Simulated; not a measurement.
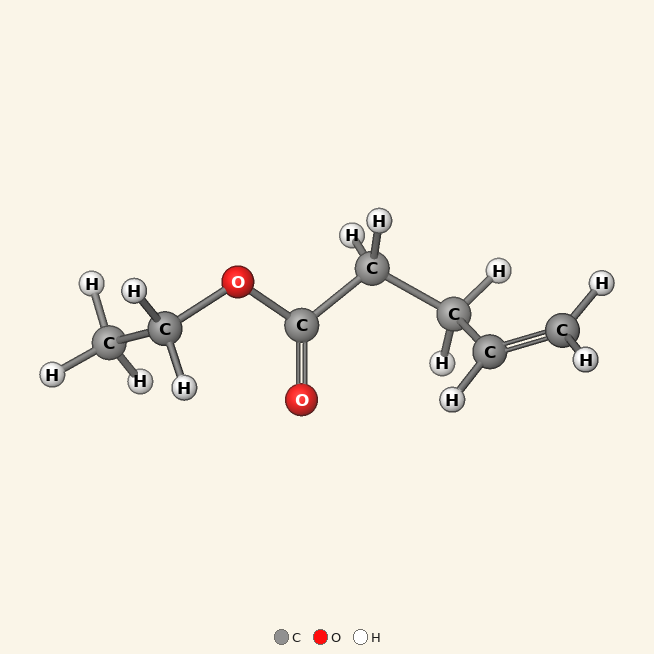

Starting geometry of the run.

The calculation was set up as follows.

```yaml
crystal:
  periodic: [false, false, false]
  atoms:
    - {symbol: C, position_ang: [-1.908153, -0.079172, -3.370679]}
    - {symbol: C, position_ang: [-1.148438, 0.349251, -2.372655]}
    - {symbol: C, position_ang: [0.264282, -0.074966, -2.140171]}
    - {symbol: C, position_ang: [0.450103, -0.817440, -0.823213]}
    - {symbol: C, position_ang: [0.245930, 0.054206, 0.385950]}
    - {symbol: O, position_ang: [0.221070, 1.256880, 0.377184]}
    - {symbol: O, position_ang: [0.114657, -0.686819, 1.492556]}
    - {symbol: C, position_ang: [-0.028162, 0.027281, 2.727563]}
    - {symbol: C, position_ang: [1.313001, 0.423968, 3.293981]}
    - {symbol: H, position_ang: [-2.930857, 0.258825, -3.491459]}
    - {symbol: H, position_ang: [-1.531507, -0.780417, -4.109777]}
    - {symbol: H, position_ang: [-1.555106, 1.056681, -1.653799]}
    - {symbol: H, position_ang: [0.911253, 0.808121, -2.132629]}
    - {symbol: H, position_ang: [0.594132, -0.718596, -2.960033]}
    - {symbol: H, position_ang: [1.468356, -1.215735, -0.749398]}
    - {symbol: H, position_ang: [-0.218324, -1.678745, -0.750517]}
    - {symbol: H, position_ang: [-0.548650, -0.668239, 3.386788]}
    - {symbol: H, position_ang: [-0.658128, 0.902034, 2.558359]}
    - {symbol: H, position_ang: [1.951014, -0.451383, 3.431393]}
    - {symbol: H, position_ang: [1.817237, 1.131180, 2.634250]}
    - {symbol: H, position_ang: [1.176280, 0.903083, 4.266315]}
basis:
  gaussian: {orbitals: def2-SVP}
hamiltonian: {xc: {name: r2SCAN}, dispersion: d3bjatm}
md: {timestep: 0.5 fs, n_steps: 20, ensemble: nvt_nose_hoover, temperature: 300, initial_velocities: maxwell_boltzmann, seed: 390}
```

Command:

```sh
dft run in.yaml --threads 4 --pin off --events-out ev --progress --plain --max-ram 66560MiB --backend cuda --devices 0, --max-vram 37GiB
```

What the program printed (its end):

```
mean field -11533.20846836 eV, -423.8375937229 hartree, gradient 2.6e-5 eV, S^2 0.000000; 1 other end points of the search recorded, 0 dependent functions left out
the calculation of the forces begins
reference -11533.20848227 eV, -423.8375942339 hartree; 35, 35 occupied and 151, 151 virtual orbitals, 2088 factors
md step    20: t =    10.00 fs  T =   155.5 K  F+E_penalty+E_count = -11533.35138222 eV  E_kin = 0.381865 eV  conserved = -11532.97057098 eV  (33 SCF iters)
Total energy: -11533.35139613 eV, -423.8428462213 hartree
Atom 0 at    -1.889217    -0.034933    -3.444681 Å, force     0.279101     0.135390     1.486027 eV/Å
Atom 1 at    -1.166040     0.312069    -2.350741 Å, force     0.109212     0.188509    -1.425401 eV/Å
Atom 2 at     0.266595    -0.060289    -2.105014 Å, force    -0.084849    -0.279419    -0.849260 eV/Å
Atom 3 at     0.460154    -0.850561    -0.833680 Å, force    -0.430429     0.027017     0.780885 eV/Å
Atom 4 at     0.301984     0.019520     0.408065 Å, force    -0.799522     1.876199    -0.919842 eV/Å
Atom 5 at     0.158274     1.235138     0.397140 Å, force     0.592769    -0.452354    -0.567725 eV/Å
Atom 6 at     0.120415    -0.650622     1.515334 Å, force     0.445961    -2.300170    -0.182789 eV/Å
Atom 7 at    -0.027409     0.023095     2.723512 Å, force     1.134426    -0.014522     1.354629 eV/Å
Atom 8 at     1.330975     0.443454     3.277775 Å, force    -0.527355    -0.034159    -0.431605 eV/Å
Atom 9 at    -2.916681     0.316928    -3.492274 Å, force    -0.249250     0.109933    -0.307545 eV/Å
Atom 10 at    -1.549685    -0.732290    -4.209559 Å, force     0.193496    -0.096584    -0.111271 eV/Å
Atom 11 at    -1.562424     1.069184    -1.679200 Å, force    -0.344024     0.034400     0.426243 eV/Å
Atom 12 at     0.882570     0.846490    -2.124840 Å, force     0.162415     0.196964     0.203541 eV/Å
Atom 13 at     0.599815    -0.683115    -2.948588 Å, force     0.097002    -0.059780    -0.093948 eV/Å
Atom 14 at     1.379726    -1.460315    -0.820188 Å, force     0.086351     0.218130     0.136108 eV/Å
Atom 15 at    -0.373958    -1.569291    -0.773158 Å, force     0.107099    -0.261625     0.139984 eV/Å
Atom 16 at    -0.528927    -0.693615     3.358844 Å, force    -0.354293    -0.273904     0.544254 eV/Å
Atom 17 at    -0.602763     0.907600     2.619598 Å, force    -1.112240     1.074351    -0.388510 eV/Å
Atom 18 at     1.970616    -0.415852     3.429597 Å, force     0.384301    -0.496766     0.250868 eV/Å
Atom 19 at     1.775477     1.059000     2.501295 Å, force     0.404439     0.443703    -0.172103 eV/Å
Atom 20 at     1.252952     1.039310     4.194033 Å, force    -0.094610    -0.035313     0.127459 eV/Å
Dipole moment:     0.110445    -0.336892     0.205776 e Å
```

Self-consistency was reached.

Timing: the calculation behind this (21 atoms in its input) took 34 s of wall time on one NVIDIA H100 GPU, with 4 threads of AMD EPYC 7R13. The host and GPU were shared, and the program was a development build.
